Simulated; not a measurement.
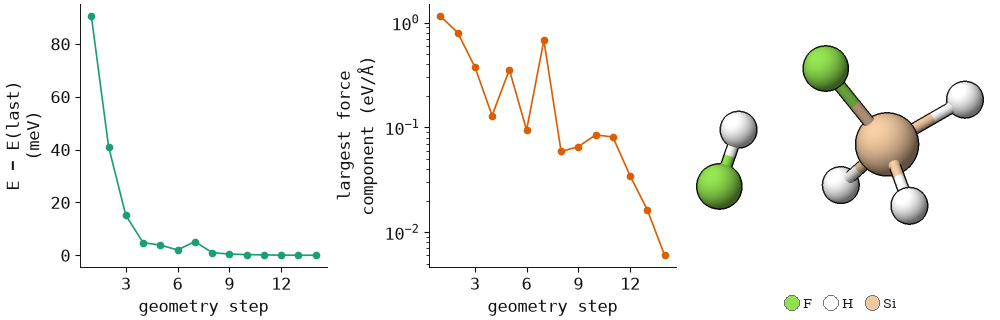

Beside the plot: the molecule at the start.

History of a geometry optimisation.

```
crystal:
  periodic: [false, false, false]
  atoms:
    - {symbol: F, position_ang: [0.303349, 0.429987, -2.111878]}
    - {symbol: H, position_ang: [0.761911, -0.243375, -1.633099]}
    - {symbol: Si, position_ang: [-0.258980, 0.007731, 0.762467]}
    - {symbol: F, position_ang: [0.870759, -0.932477, -0.026580]}
    - {symbol: H, position_ang: [-1.588556, -0.193254, 0.109013]}
    - {symbol: H, position_ang: [0.195685, 1.431736, 0.726916]}
    - {symbol: H, position_ang: [-0.284169, -0.500449, 2.173161]}
basis:
  gaussian: {orbitals: def2-TZVP}
hamiltonian: {xc: pbe0, dispersion: d4}
relax: {f_tol: 0.005, max_steps: 200}
```

Run as:
```bash
dft run in.yaml --threads 2 --pin off --events-out ev --progress --plain --max-ram 5222MiB
```

Question: How did it end, and what did it gain?

Answer: The optimisation met its thresholds at geometry 14, counting the start as the first. The energy fell by about 91 meV from the first step to the last, with a rise at step 7. The largest force on an atom goes from about 1.2 eV/Å at the start to 6 × 10⁻³ eV/Å at the end.

Question: By which step was nine tenths of the energy gained?

Answer: By step 4 of 14.

Time and hardware: the run behind this (7 atoms in its input) took 12 s of wall time on 2 threads of AMD EPYC 9R45. The host was shared, and the program was a development build.
